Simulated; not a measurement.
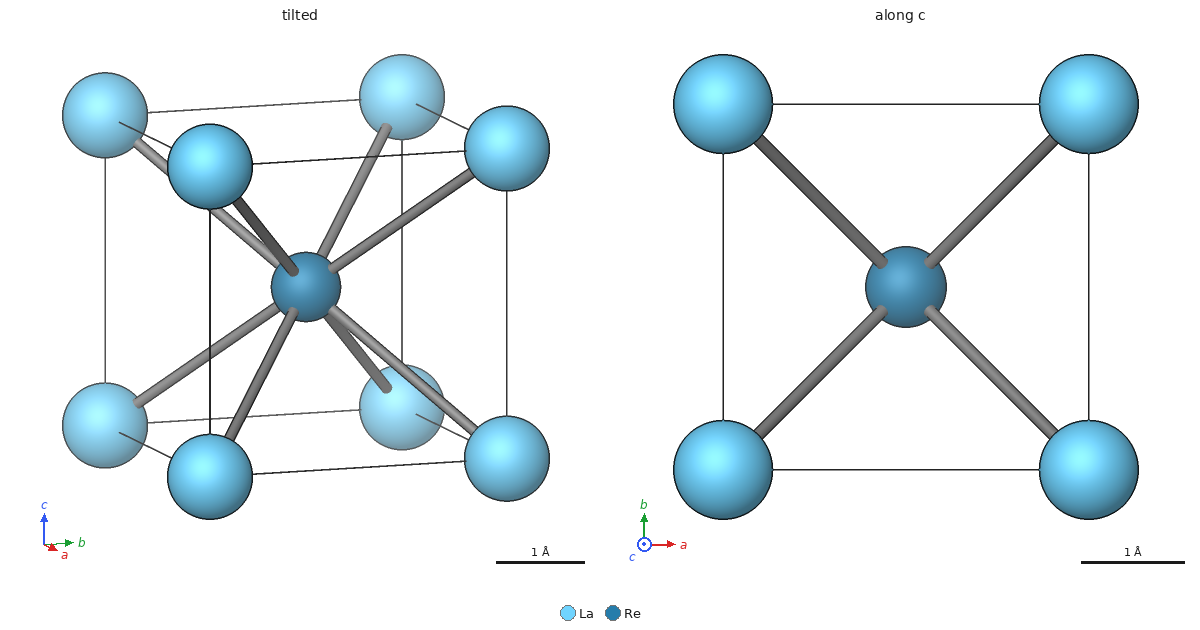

The image is a ball-and-stick drawing of a crystal, viewed slightly off an axis and along the c axis. The conventional unit cell is outlined; an atom on or near a face, edge or corner is repeated at each equivalent position.

LaRe, caesium chloride (CsCl, B2) type, space group Pm-3m (No. 221), a = 3.584 Å, b = 3.584 Å, c = 3.584 Å, α = 90.00°, β = 90.00°, γ = 90.00°. Its origin is a structure type filled with these elements by a generator (whether the compound takes this form wasn't checked). Earlier steps of the study, as a rule a relaxation of our own, may have changed the cell and positions, so they can lie some per cent off the listed ones. A calculation with the program used it as input.

This one geometry was computed with an electronic-structure code (DFT, plane waves, PAW) at five levels of theory: LDA, PBE, PBE with spin-orbit coupling, PBEsol and r2SCAN.

**Which level gives the highest pressure at this volume, and what does that say about its equilibrium volume?**

Highest: PBE with spin-orbit coupling (1.3 GPa), which points to the largest equilibrium volume. Lowest, with the smallest volume: LDA (-7.3 GPa). Levels within 0.5 GPa of each other can't be told apart.

**How does the band gap change with the level of theory?**

All levels give a metal.

**Collect the results in a table.**

| level | cutoff (eV) | k-mesh of the run's cell | gap (eV) | pressure (GPa) |
| --- | --- | --- | --- | --- |
| LDA | 420 | 10×10×10 | metal | -7.3 |
| PBE | 420 | 10×10×10 | metal | 0.0 |
| PBE with spin-orbit coupling | 420 | 10×10×10 | metal | 1.3 |
| PBEsol | 420 | 10×10×10 | metal | -4.9 |
| r2SCAN | 500 | 10×10×10 | metal | -0.8 |

Gaps are taken on the k-mesh, the band path or extra points of each run.

Wall-clock times with 2 atoms in the input: LDA single point, 1.5 s; PBEsol single point, 1.6 s; r2SCAN single point, 4.7 s; PBE single point, 8.5 s; PBE single point with spin-orbit coupling, 14 s. They ran on 2 threads of Arm Neoverse V2. Launch command: `dft run input.yaml --threads 2 --pin off --max-ram 2662MiB --backend cpu --events-out ev --progress --plain --runs-dir out`. The times give a sense of scale, and aren't a controlled comparison. The hosts were shared, so the times are rough. The program was a development build.
